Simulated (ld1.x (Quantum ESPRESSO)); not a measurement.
**A TM potential for samarium, from input to tests**

Task: generate the file, and judge it by its errors in other configurations, its logarithmic derivatives, its ghosts and its cutoff.

Program: ld1.x (Quantum ESPRESSO) 7.5. Reference atom: PBEsol, scalar-relativistic, spherical and spin-unpolarised. All values are calculated.

## 1. The atom and the settings

The settings as typed:

| Quantity | Value |
| --- | --- |
| element | samarium (Sm, Z = 62) |
| type | norm-conserving Troullier–Martins (Kleinman–Bylander form) |
| frozen core | [Xe] |
| valence charge | 8 |
| reference configuration | 4f6 5d0 6s2 6p0 |
| partial waves | 6p (bound, empty): rc 3.85 bohr; 5d (bound, empty): rc 3.90 bohr; 4f (bound): rc 0.95 bohr; 6s (bound): rc 3.45 bohr |
| local potential | the s channel |
| core correction | not asked for |

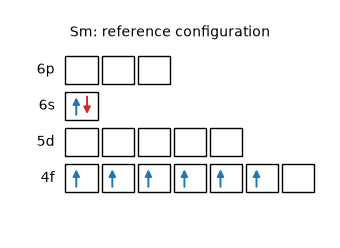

The outer shells as boxes. The arrows follow Hund's rule for the drawing; the calculation itself is spin-unpolarised.

The nodes and maxima of the atom's own shells, from an earlier all-electron run, set the scale for the radii.

All-electron outer shells of the reference configuration (PBEsol, scalar-relativistic, ld1.x):

```csv
shell,level (eV),outermost node (bohr),outermost maximum (bohr)
5s,-43.30,0.69,1.27
5p,-23.25,0.74,1.43
6s,-3.60,1.70,3.66
4f,-2.51,–,0.61
5d,-1.70,0.84,2.17
6p,-1.19,2.06,4.94
```

## 2. The generation run

Sm.in

```
 &input
   title='Sm', zed=62., rel=1, dft='PBESOL', iswitch=3,
   config='[Xe] 4f6 5d0 6s2 6p0',
   nld=4, rlderiv=4.25, eminld=-2.0, emaxld=5.0, deld=0.02
 /
 &inputp
   pseudotype=2, tm=.true., lloc=0,
   nlcc=.false.,
   file_pseudopw='Sm.UPF', file_wfcaegen='ae.wfc', file_wfcncgen='nc.wfc', file_beta='beta', file_chi='chi'
 /
4
6P  2  1   0.00   0.00  3.85  3.85  0.0
5D  3  2   0.00   0.00  3.90  3.90  0.0
4F  4  3   6.00   0.00  0.95  0.95  0.0
6S  1  0   2.00   0.00  3.45  3.45  0.0
 &test
   configts(1)='4f6 5d0 6s2 6p0'
 /
```

Launch:

```console
$ ld1.x < Sm.in > Sm.out
```

The output, Sm.out (without the banner and most projector matrices):

```text
     Program LD1 v.7.5
     --------------------------- All-electron run ----------------------------

     Sm
     scalar relativistic calculation

     atomic number is 62.00
     dft =PBESOL   lsd =0 sic =0 latt =0  beta=0.20 tr2=1.0E-14
     Exchange-correlation= PBESOL
                           (   1   4  10   8   0   0   0)
     mesh =1259 r(mesh) =  99.27220 a.u. xmin = -7.00 dx = 0.01250
     1 Ry =  13.60569312 eV, c = 137.03599908

     n l     nl                  e(Ry)          e(Ha)          e(eV)
     1 0     1S 1( 2.00)     -3429.4609     -1714.7305    -46660.1929
     2 0     2S 1( 2.00)      -560.4290      -280.2145     -7625.0243
     2 1     2P 1( 6.00)      -499.9710      -249.9855     -6802.4517
     3 0     3S 1( 2.00)      -122.7710       -61.3855     -1670.3848
     3 1     3P 1( 6.00)      -103.8747       -51.9373     -1413.2867
     4 0     4S 1( 2.00)       -24.3776       -12.1888      -331.6737
     4 1     4P 1( 6.00)       -18.1675        -9.0837      -247.1809
     3 2     3D 1(10.00)       -78.2849       -39.1424     -1065.1201
     5 0     5S 1( 2.00)        -3.1824        -1.5912       -43.2991
     5 1     5P 1( 6.00)        -1.7085        -0.8543       -23.2454
     4 2     4D 1(10.00)        -9.4584        -4.7292      -128.6883
     4 3     4F 1( 6.00)        -0.1844        -0.0922        -2.5083
     5 2     5D 1( 0.00)        -0.1249        -0.0624        -1.6991
     6 0     6S 1( 2.00)        -0.2646        -0.1323        -3.6004
     6 1     6P 1( 0.00)        -0.0876        -0.0438        -1.1916

     final scf error:  2.8E-15 reached in  29 iterations

     Etot =  -20847.073605 Ry,  -10423.536802 Ha, -283638.885979 eV

     Ekin =   22284.230085 Ry,   11142.115042 Ha,  303192.396016 eV
     Encl =  -50759.764611 Ry,  -25379.882306 Ha, -690621.780299 eV
     Eh   =    8091.569994 Ry,    4045.784997 Ha,  110091.418222 eV
     Exc  =    -463.109072 Ry,    -231.554536 Ha,   -6300.919916 eV

     normalization and overlap integrals

     s(1S/1S) =  1.000000  <r> =   0.0227  <r2> =    0.0007  r(max) =   0.0144
     s(2S/2S) =  1.000000  <r> =   0.0970  <r2> =    0.0111  r(max) =   0.0819
     s(2P/2P) =  1.000000  <r> =   0.0855  <r2> =    0.0089  r(max) =   0.0662
     s(3S/3S) =  1.000000  <r> =   0.2550  <r2> =    0.0743  r(max) =   0.2341
     s(3P/3P) =  1.000000  <r> =   0.2534  <r2> =    0.0744  r(max) =   0.2283
     s(4S/4S) =  1.000000  <r> =   0.5793  <r2> =    0.3787  r(max) =   0.5408
     s(4P/4P) =  1.000000  <r> =   0.6134  <r2> =    0.4280  r(max) =   0.5615
     s(3D/3D) =  1.000000  <r> =   0.2310  <r2> =    0.0628  r(max) =   0.1869
     s(5S/5S) =  1.000000  <r> =   1.4093  <r2> =    2.2363  r(max) =   1.2654
     s(5P/5P) =  1.000000  <r> =   1.6611  <r2> =    3.1422  r(max) =   1.4339
     s(4D/4D) =  1.000000  <r> =   0.6709  <r2> =    0.5225  r(max) =   0.5903
     s(4F/4F) =  1.000000  <r> =   1.0190  <r2> =    1.4706  r(max) =   0.6129
     s(5D/5D) =  1.000000  <r> =   3.3263  <r2> =   13.9297  r(max) =   2.1660
     s(6S/6S) =  1.000000  <r> =   4.2999  <r2> =   20.9977  r(max) =   3.6615
     s(6P/6P) =  1.000000  <r> =   5.9959  <r2> =   41.4113  r(max) =   4.9425

     ------------------------ End of All-electron run ------------------------

     --------------------- Generating NC pseudopotential ---------------------

      Generating local pot.: lloc=0, matching radius rcloc =   3.4500

      Wfc   6P  rcut= 3.849  Using Troullier-Martins method

      Wfc   5D  rcut= 3.947  Using Troullier-Martins method

      Wfc   4F  rcut= 0.949  Using Troullier-Martins method

     ------------------- End of pseudopotential generation -------------------

     [... the all-electron block is printed once more ...]


     Computing logarithmic derivative in   4.22760

       Warning: n=4, l=3 expected 0 nodes, found 1
       Setting wfc to zero for this iteration
       (This warning will only be printed once per wavefunction)

     Message from routine run_pseudo:
     Warning: convergence not achieved
     Computing logarithmic derivative in   4.22760
     Computing the partial wave expansion
       no projector for channel:   0
     R is outside the sphere for l=    1 j= 0.00
     R is outside the sphere for l=    2 j= 0.00
     R is outside the sphere for l=    3 j= 0.00

     ---------------------- Testing the pseudopotential ----------------------

     Sm
     scalar relativistic calculation

     atomic number is 62.00   valence charge is  8.00
     dft =PBESOL   lsd =0 sic =0 latt =0  beta=0.20 tr2=1.0E-14
     mesh =1259 r(mesh) =  99.27220 xmin = -7.00 dx = 0.01250

     n l     nl             e AE (Ry)        e PS (Ry)    De AE-PS (Ry)
     4 3     4F   1( 6.00)       -0.18435       -0.18418       -0.00017
     3 2     5D   1( 0.00)       -0.12488       -0.12488       -0.00000
     1 0     6S   1( 2.00)       -0.26463       -0.26463        0.00000
     2 1     6P   1( 0.00)       -0.08758       -0.08758       -0.00000

     eps = 4.0E-11  iter =201

     Etot =  -20847.073605 Ry,  -10423.536802 Ha, -283638.885979 eV
     Etotps =   -39.719489 Ry,     -19.859745 Ha,    -540.411182 eV

     Ekin =     172.988032 Ry,      86.494016 Ha,    2353.622071 eV
     Encl =     -63.212128 Ry,     -31.606064 Ha,    -860.044811 eV
     Ehrt =      40.646292 Ry,      20.323146 Ha,     553.020978 eV
     Ecxc =      -8.495586 Ry,      -4.247793 Ha,    -115.588335 eV
     Epseu=    -181.646099 Ry,     -90.823050 Ha,   -2471.421086 eV

     ---------------------- End of pseudopotential test ----------------------
```

Wall time 3.1 s (1 thread of Neoverse-V2, shared host). (Generation and the later configuration tests together.)

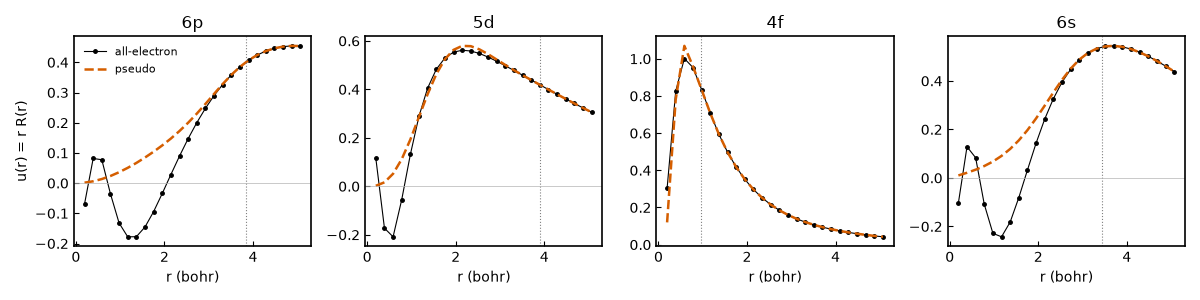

Bound waves of the atom and their pseudo partners (6p, 5d, 4f, 6s), with the matching radii dotted. The curves join 26 sampled radii, too few to resolve the innermost nodes.

(Continued in part 2 of 2.)
